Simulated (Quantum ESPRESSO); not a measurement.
# blue phosphorene, 3 layers, AB stacking, stepped through the field along the normal, part 2 of 3

Wanted: a table for blue phosphorene, 3 layers, AB stacking against the field along the normal, and what can be fitted to it.

Quantum ESPRESSO 7.5; plane-wave DFT, PBE, GBRV ultrasoft pseudopotentials.

So far. Step 2 (Variable-cell relaxation of the reference):  The last row is no step: it is a fresh SCF in the final cell with a new plane-wave basis, +0 meV from the row before.

### Step 3. Self-consistent run, 0 V/Å

The self-consistent run of this member.

Level of this step: plane-wave DFT, PBE, GBRV ultrasoft pseudopotentials (Quantum ESPRESSO 7.5).

Contents of m0.scf.in:

```
&control
  prefix = 'm0.scf'
  outdir = './out'
  pseudo_dir = './pseudo'
  calculation = 'scf'
  tprnfor = .true.
  tefield = .true.
  dipfield = .true.
/
&system
  ibrav = 0
  nat = 6
  ntyp = 1
  ecutwfc = 40
  ecutrho = 200
  occupations = 'smearing'
  smearing = 'fd'
  degauss = 0.002
  edir = 3
  emaxpos = 0.97
  eopreg = 0.04
  eamp = 0.0
  nbnd = 21
/
&electrons
  conv_thr = 1e-09
  mixing_beta = 0.4
  electron_maxstep = 120
  mixing_mode = 'plain'
/
ATOMIC_SPECIES
  P   30.9738  p_pbe_v1.5.uspp.F.UPF
CELL_PARAMETERS angstrom
  3.25487089400000 0.00000000000000 0.00000000000000
  -1.62743544700000 2.81880088100000 0.00000000000000
  0.00000000000000 0.00000000000000 27.12000000000000
ATOMIC_POSITIONS crystal
  P   0.666666666700 0.333333333300 0.301029205800
  P   0.333333333300 0.666666666700 0.346866050800
  P   0.000000000000 0.000000000000 0.470428506000
  P   0.666666666700 0.333333333300 0.516266575000
  P   0.666666666700 0.333333333300 0.659752130400
  P   0.333333333300 0.666666666700 0.705657532000
K_POINTS automatic
  12 12 1 0 0 0
```

On the command line:

```console
OMP_NUM_THREADS=1 mpirun -n 4 pw.x -nk 4 -in m0.scf.in > m0.scf.out
```

Log:

```text
[banner, memory and clock lines left out]
Program PWSCF v.7.5 starts
[citation notice left out]

[...]
bravais-lattice index     =            0
     lattice parameter (alat)  =       6.1508  a.u.
     unit-cell volume          =    1679.1305 (a.u.)^3
     number of atoms/cell      =            6
     number of atomic types    =            1
     number of electrons       =        30.00
     number of Kohn-Sham states=           21
     kinetic-energy cutoff     =      40.0000  Ry
     charge density cutoff     =     200.0000  Ry
     scf convergence threshold =      1.0E-09
     mixing beta               =       0.4000
     number of iterations used =            8  plain     mixing
     Exchange-correlation=  SLA  PW   PBX  PBC
                           (   1   4   3   4   0   0   0)

[...]
PseudoPot. # 1 for P  read from file:
     ./pseudo/p_pbe_v1.5.uspp.F.UPF
     Pseudo is Ultrasoft + core correction, Zval =  5.0
     Generated by new atomic code, or converted to UPF format
     Using radial grid of  903 points,  6 beta functions with:
                l(1) =   0
                l(2) =   0
                l(3) =   1
                l(4) =   1
                l(5) =   2
                l(6) =   2
     Q(r) pseudized with  8 coefficients,  rinner =    1.300   1.300   1.300
                                                       1.300   1.300

     atomic species   valence    mass     pseudopotential
     P                 5.00    30.97380     P ( 1.00)

     No symmetry found

[...]
number of k points=    74  Fermi-Dirac smearing, width (Ry)=  0.0020
[...]
Dense  grid:    80013 G-vectors     FFT dimensions: (  27,  27, 240)

     Smooth grid:    57591 G-vectors     FFT dimensions: (  25,  25, 216)

     Initial potential from superposition of free atoms

     starting charge      29.9990, renormalised to      30.0000

     negative rho (up, down):  8.611E-05 0.000E+00

     Adding external electric field

     Computed dipole along edir(3) :
        Dipole               -0.0000 Ry au,         -0.0000 Debye
        Dipole field         -0.0000 Ry au,

        Potential amp.        0.0000 Ry
        Total length         49.1994 bohr

     Starting wfcs are   24 randomized atomic wfcs

     per-process dynamical memory:    95.5 Mb

     Self-consistent Calculation

     iteration #  1     ecut=    40.00 Ry     beta= 0.40
     Davidson diagonalization with overlap
     ethr =  1.00E-02,  avg # of iterations =  2.7

     Threshold (ethr) on eigenvalues was too large:
     Diagonalizing with lowered threshold

     Davidson diagonalization with overlap
     ethr =  3.02E-04,  avg # of iterations =  3.9

     negative rho (up, down):  1.337E-04 0.000E+00

     Adding external electric field

     Computed dipole along edir(3) :
        Dipole                0.0003 Ry au,          0.0007 Debye
        Dipole field          0.0000 Ry au,

        Potential amp.       -0.0002 Ry
        Total length         49.1994 bohr

     total energy              =     -93.09145788 Ry
     estimated scf accuracy    <       0.09339823 Ry

     iteration #  2     ecut=    40.00 Ry     beta= 0.40
[...]
negative rho (up, down):  1.805E-04 0.000E+00

[...]
Dipole               -0.0009 Ry au,         -0.0023 Debye
[...]
total energy              =     -93.08759814 Ry
     estimated scf accuracy    <       0.02736688 Ry

     iteration #  3     ecut=    40.00 Ry     beta= 0.40
[...]
negative rho (up, down):  1.913E-04 0.000E+00

[...]
Dipole                0.0012 Ry au,          0.0031 Debye
[...]
total energy              =     -93.08948897 Ry
     estimated scf accuracy    <       0.00158608 Ry

     iteration #  4     ecut=    40.00 Ry     beta= 0.40
[...]
c_bands:  1 eigenvalues not converged
     c_bands:  2 eigenvalues not converged
     c_bands:  2 eigenvalues not converged
[...]
negative rho (up, down):  1.965E-04 0.000E+00

[...]
Dipole               -0.0018 Ry au,         -0.0045 Debye
[...]
total energy              =     -93.08984214 Ry
     estimated scf accuracy    <       0.00079119 Ry

     iteration #  5     ecut=    40.00 Ry     beta= 0.40
[...]
negative rho (up, down):  2.028E-04 0.000E+00

[...]
Dipole                0.0008 Ry au,          0.0021 Debye
[...]
total energy              =     -93.09007450 Ry
     estimated scf accuracy    <       0.00028457 Ry

     iteration #  6     ecut=    40.00 Ry     beta= 0.40
[...]
negative rho (up, down):  2.066E-04 0.000E+00

[...]
Dipole               -0.0000 Ry au,         -0.0001 Debye
[...]
total energy              =     -93.09012547 Ry
     estimated scf accuracy    <       0.00005509 Ry

[...]
iteration # 11     ecut=    40.00 Ry     beta= 0.40
[...]
negative rho (up, down):  2.113E-04 0.000E+00

[...]
Dipole                0.0003 Ry au,          0.0008 Debye
[...]
total energy              =     -93.09015985 Ry
     estimated scf accuracy    <       0.00000021 Ry

     iteration # 12     ecut=    40.00 Ry     beta= 0.40
[...]
negative rho (up, down):  2.115E-04 0.000E+00

[...]
Dipole                0.0003 Ry au,          0.0009 Debye
[...]
total energy              =     -93.09015986 Ry
     estimated scf accuracy    <       0.00000003 Ry

     iteration # 13     ecut=    40.00 Ry     beta= 0.40
[...]
negative rho (up, down):  2.116E-04 0.000E+00

[...]
Dipole                0.0003 Ry au,          0.0008 Debye
[...]
total energy              =     -93.09015987 Ry
     estimated scf accuracy    <       0.00000001 Ry

     iteration # 14     ecut=    40.00 Ry     beta= 0.40
[...]
negative rho (up, down):  2.118E-04 0.000E+00

[...]
Dipole                0.0004 Ry au,          0.0009 Debye
[...]
End of self-consistent calculation

          k = 0.0000 0.0000 0.0000 (  7195 PWs)   bands (ev):

   -14.7714 -14.7178 -14.6977  -7.3664  -6.9857  -6.6336  -1.7486  -0.9276
    -0.5503  -0.5503  -0.5426  -0.5426  -0.5246  -0.5246   0.0617   3.4425
     3.4429   3.4639   3.5057   3.5067   3.5258

          k = 0.0000 0.0962 0.0000 (  7165 PWs)   bands (ev):

   -14.6573 -14.6039 -14.5838  -7.2803  -6.9056  -6.5599  -1.6861  -1.4643
    -1.4300  -1.4153  -0.8480  -0.8143  -0.7918  -0.7804   0.1072   3.1386
     3.1997   3.2345   3.7637   3.8305   3.8680

[...]
the Fermi energy is     0.7188 ev

!    total energy              =     -93.09015987 Ry
     estimated scf accuracy    <          7.3E-11 Ry
     smearing contrib. (-TS)   =      -0.00000000 Ry
     internal energy E=F+TS    =     -93.09015987 Ry

     The total energy is F=E-TS. E is the sum of the following terms:
     one-electron contribution =    -687.60626895 Ry
     hartree contribution      =     351.27775803 Ry
     xc contribution           =     -35.37991149 Ry
     ewald contribution        =     278.61826254 Ry
     electric field correction =       0.00000000 Ry

     convergence has been achieved in  14 iterations

     negative rho (up, down):  2.118E-04 0.000E+00

     Forces acting on atoms (cartesian axes, Ry/au):

     atom    1 type  1   force =    -0.00000001    0.00000000   -0.00288194
     atom    2 type  1   force =     0.00000003    0.00000002   -0.00262741
     atom    3 type  1   force =    -0.00000000   -0.00000002    0.00161305
     atom    4 type  1   force =    -0.00000000   -0.00000001    0.00008137
     atom    5 type  1   force =    -0.00000004   -0.00000003    0.00162878
     atom    6 type  1   force =     0.00000002    0.00000004    0.00218615

     Total force =     0.005025     Total SCF correction =     0.000023

[...]
```

Wall time 92 s (4 MPI ranks of Arm Neoverse V1, shared host); peak memory 0.57 GiB; 6.2 min of CPU time.

Numbers from this step:

```
free energy                          : -1266.5561 eV
Fermi energy                         : 0.7188 eV
dipole along the normal              : 1.87e-4 e·Å
valence top, on the run's zero       : 0.1726 eV
conduction bottom, on the run's zero : 1.239 eV
gap by band count                    : 1.066 eV
```

### Step 4. Potential by pp.x, 0 V/Å

plot_num = 11 writes the bare and Hartree potential, from which vacuum levels or, in a crystal, the mean potential are read.

Contents of m0.pot.in:

```
&inputpp
  prefix = 'm0.scf'
  outdir = './out'
  filplot = 'm0.pot.dat'
  plot_num = 11
/
```

On the command line:

```console
OMP_NUM_THREADS=1 mpirun -n 4 pp.x -in m0.pot.in > m0.pot.out
```

Log:

```text
[banner, memory and clock lines left out]
Program POST-PROC v.7.5 starts

          URL

     ./out/m0.scf.save/

     IMPORTANT: XC functional enforced from input :
     Exchange-correlation= PBE
                           (   1   4   3   4   0   0   0)
     Any further DFT definition will be discarded
     Please, verify this is what you really want

     negative rho (up, down):  2.118E-04 0.000E+00

     Adding external electric field

     Computed dipole along edir(3) :
        Dipole                0.0004 Ry au,          0.0009 Debye
        Dipole field          0.0000 Ry au,

        Potential amp.       -0.0003 Ry
        Total length         49.1994 bohr

     Calling punch_plot, plot_num =  11

     Adding external electric field

     Computed dipole along edir(3) :
        Dipole                0.0004 Ry au,          0.0009 Debye
        Dipole field          0.0000 Ry au,

        Potential amp.       -0.0003 Ry
        Total length         49.1994 bohr

     Writing data to file  m0.pot.dat
     Message from routine chdens:
     namelist plot not found or invalid, exiting
```

It took 0.86 s on 4 MPI ranks; peak memory 0.1 GiB.

Numbers from this step:

```
slope of the potential above                                          : 8.41e-5 eV/Å
upper vacuum line continued to the top atoms, over the valence top    : 5.520 eV
slope of the potential below                                          : -5.96e-5 eV/Å
lower vacuum line continued to the bottom atoms, over the valence top : 5.524 eV
vacuum level at the upper face over the valence top of the mesh       : 5.521 eV
vacuum level at the lower face over the valence top of the mesh       : 5.524 eV
```

The potential energy, planar mean oscillates, so the rows of the table below give means over windows of 2.43 Å about each position, cut where the curve ends. Its maxima inside the range that stand out by 2 % of the span (Å: eV): 8.8: -9.22, 11.1: 4.69, 13.3: -9.28, 15.9: 5.08, 18.5: -9.15. Its minima: 8.2: -13.8, 9.4: -13.9, 12.8: -13.8, 14.0: -13.8, 18.0: -13.8, 19.1: -13.9.

Electrostatic potential energy of an electron, with the sawtooth; zero at the highest filled level of the SCF mesh. Potential energy, planar mean against z; means over each step:

```tsv
z (Å)	potential energy, planar mean (eV)
1.22	5.52
3.65	5.52
6.08	4.92
8.51	-9.92
10.94	1.62
13.37	-10.6
15.80	3.56
18.23	-9.87
20.66	2.81
23.09	5.52
25.52	5.52
```

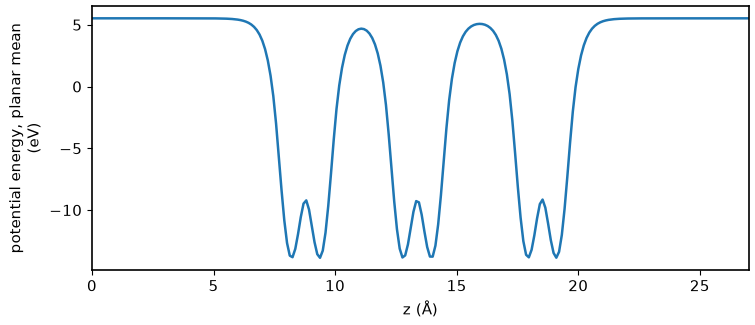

Potential energy, planar mean against z.

### Step 5. Band structure, 0 V/Å

Bands along a path place the edges.

m0.bands.in, as its differences from the input of step 3:

```diff
@@ -1,7 +1,6 @@
 &control
-  prefix = 'm0.scf'
+  prefix = 'm0.bands'
   outdir = './out'
   pseudo_dir = './pseudo'
-  calculation = 'scf'
-  tprnfor = .true.
+  calculation = 'bands'
   tefield = .true.
@@ -25,6 +24,6 @@
 &electrons
-  conv_thr = 1e-09
+  conv_thr = 1e-07
   mixing_beta = 0.4
   electron_maxstep = 120
-  mixing_mode = 'plain'
+  mixing_mode = 'local-TF'
 /
@@ -43,3 +42,7 @@
   P   0.333333333300 0.666666666700 0.705657532000
-K_POINTS automatic
-  12 12 1 0 0 0
+K_POINTS crystal_b
+4
+  0.0000000000 0.0000000000 0.0000000000 10
+  0.5000000000 0.0000000000 0.0000000000 10
+  0.3333333333 0.3333333333 0.0000000000 10
+  0.0000000000 0.0000000000 0.0000000000 1
```

On the command line:

```console
cp -r out/m0.scf.save out/m0.bands.save
cp out/m0.scf.xml out/m0.bands.xml
OMP_NUM_THREADS=1 mpirun -n 4 pw.x -nk 4 -in m0.bands.in > m0.bands.out
```

Log:

```text
[banner, memory and clock lines left out]
Program PWSCF v.7.5 starts

          URL

     Presently no symmetry can be used with electric field

     Atomic positions and unit cell read from directory:
     ./out/m0.bands.save/

     G-vector sticks info

     bravais-lattice index     =            0
     lattice parameter (alat)  =       6.1508  a.u.
     unit-cell volume          =    1679.1305 (a.u.)^3
     number of atoms/cell      =            6
     number of atomic types    =            1
     number of electrons       =        30.00
     number of Kohn-Sham states=           21
     kinetic-energy cutoff     =      40.0000  Ry
     charge density cutoff     =     200.0000  Ry
     Exchange-correlation=  SLA  PW   PBX  PBC
                           (   1   4   3   4   0   0   0)

     celldm(1)=   6.150815  celldm(2)=   0.000000  celldm(3)=   0.000000
     celldm(4)=   0.000000  celldm(5)=   0.000000  celldm(6)=   0.000000

     crystal axes: (cart. coord. in units of alat)
               a(1) = (   1.000000   0.000000   0.000000 )
               a(2) = (  -0.500000   0.866025   0.000000 )
               a(3) = (   0.000000   0.000000   8.332128 )

     reciprocal axes: (cart. coord. in units 2 pi/alat)
               b(1) = (  1.000000  0.577350 -0.000000 )
               b(2) = (  0.000000  1.154701  0.000000 )
               b(3) = (  0.000000 -0.000000  0.120017 )

     PseudoPot. # 1 for P  read from file:
     ./pseudo/p_pbe_v1.5.uspp.F.UPF
     Pseudo is Ultrasoft + core correction, Zval =  5.0
     Generated by new atomic code, or converted to UPF format
     Using radial grid of  903 points,  6 beta functions with:
                l(1) =   0
                l(2) =   0
                l(3) =   1
                l(4) =   1
                l(5) =   2
                l(6) =   2
     Q(r) pseudized with  8 coefficients,  rinner =    1.300   1.300   1.300
                                                       1.300   1.300

     atomic species   valence    mass     pseudopotential
     P                 5.00    30.97380     P ( 1.00)

     No symmetry found

   Cartesian axes

     site n.     atom                  positions (alat units)
         1        P      tau(   1) = (   0.5000000   0.2886751   2.5082138  )
         2        P      tau(   2) = (  -0.0000000   0.5773503   2.8901322  )
         3        P      tau(   3) = (   0.0000000   0.0000000   3.9196704  )
         4        P      tau(   4) = (   0.5000000   0.2886751   4.3015990  )
         5        P      tau(   5) = (   0.5000000   0.2886751   5.4971390  )
         6        P      tau(   6) = (  -0.0000000   0.5773503   5.8796287  )

     number of k points=    31  Fermi-Dirac smearing, width (Ry)=  0.0020
                       cart. coord. in units 2pi/alat
        k(    1) = (   0.0000000   0.0000000   0.0000000), wk =   0.0645161
        k(    2) = (   0.0500000   0.0288675   0.0000000), wk =   0.0645161
        k(    3) = (   0.1000000   0.0577350   0.0000000), wk =   0.0645161
        k(    4) = (   0.1500000   0.0866025   0.0000000), wk =   0.0645161
        k(    5) = (   0.2000000   0.1154701   0.0000000), wk =   0.0645161
        k(    6) = (   0.2500000   0.1443376   0.0000000), wk =   0.0645161
        k(    7) = (   0.3000000   0.1732051   0.0000000), wk =   0.0645161
        k(    8) = (   0.3500000   0.2020726   0.0000000), wk =   0.0645161
        k(    9) = (   0.4000000   0.2309401   0.0000000), wk =   0.0645161
        k(   10) = (   0.4500000   0.2598076   0.0000000), wk =   0.0645161
        k(   11) = (   0.5000000   0.2886751   0.0000000), wk =   0.0645161
        k(   12) = (   0.4833333   0.3175426   0.0000000), wk =   0.0645161
        k(   13) = (   0.4666667   0.3464102   0.0000000), wk =   0.0645161
        k(   14) = (   0.4500000   0.3752777   0.0000000), wk =   0.0645161
        k(   15) = (   0.4333333   0.4041452   0.0000000), wk =   0.0645161
        k(   16) = (   0.4166667   0.4330127   0.0000000), wk =   0.0645161
        k(   17) = (   0.4000000   0.4618802   0.0000000), wk =   0.0645161
        k(   18) = (   0.3833333   0.4907477   0.0000000), wk =   0.0645161
        k(   19) = (   0.3666667   0.5196152   0.0000000), wk =   0.0645161
        k(   20) = (   0.3500000   0.5484828   0.0000000), wk =   0.0645161
        k(   21) = (   0.3333333   0.5773503   0.0000000), wk =   0.0645161
        k(   22) = (   0.3000000   0.5196152   0.0000000), wk =   0.0645161
        k(   23) = (   0.2666667   0.4618802   0.0000000), wk =   0.0645161
        k(   24) = (   0.2333333   0.4041452   0.0000000), wk =   0.0645161
        k(   25) = (   0.2000000   0.3464102   0.0000000), wk =   0.0645161
        k(   26) = (   0.1666667   0.2886751   0.0000000), wk =   0.0645161
        k(   27) = (   0.1333333   0.2309401   0.0000000), wk =   0.0645161
        k(   28) = (   0.1000000   0.1732051   0.0000000), wk =   0.0645161
        k(   29) = (   0.0666667   0.1154701   0.0000000), wk =   0.0645161
        k(   30) = (   0.0333333   0.0577350   0.0000000), wk =   0.0645161
        k(   31) = (   0.0000000   0.0000000   0.0000000), wk =   0.0645161

     Dense  grid:    80013 G-vectors     FFT dimensions: (  27,  27, 240)

     Smooth grid:    57591 G-vectors     FFT dimensions: (  25,  25, 216)

     The potential is recalculated from file :
     ./out/m0.bands.save/charge-density

     negative rho (up, down):  2.118E-04 0.000E+00

     Adding external electric field

     Computed dipole along edir(3) :
        Dipole                0.0004 Ry au,          0.0009 Debye
        Dipole field          0.0000 Ry au,

        Potential amp.       -0.0003 Ry
        Total length         49.1994 bohr

     Starting wfcs are   24 randomized atomic wfcs

     Band Structure Calculation
     Davidson diagonalization with overlap
     c_bands:  5 eigenvalues not converged
     c_bands:  1 eigenvalues not converged
[MPI's abort notice left out]

"abort". This may have caused other processes in the application to be
terminated by signals sent by prterun (as reported here).
```

Elapsed: 41 s, on 4 MPI ranks; peak memory 0.34 GiB.

The run ended with an error.

[end of part 2 of 3]

[Logs are printed without paths, hosts, clocks, repeated set-up lines and the standing remarks that a program may print on its own settings, such as how far it seeks lower states.]

[Hosts, paths, dates, database ids (printed as entryN), source tags and the programs' standing remarks are cut or masked in the printed files.]

[Maps of the electrostatic potential energy from the unnamed code leave out the sawtooth potential of an applied field or a dipole correction, so their vacuum need not be flat; planar profiles and work functions include it.]
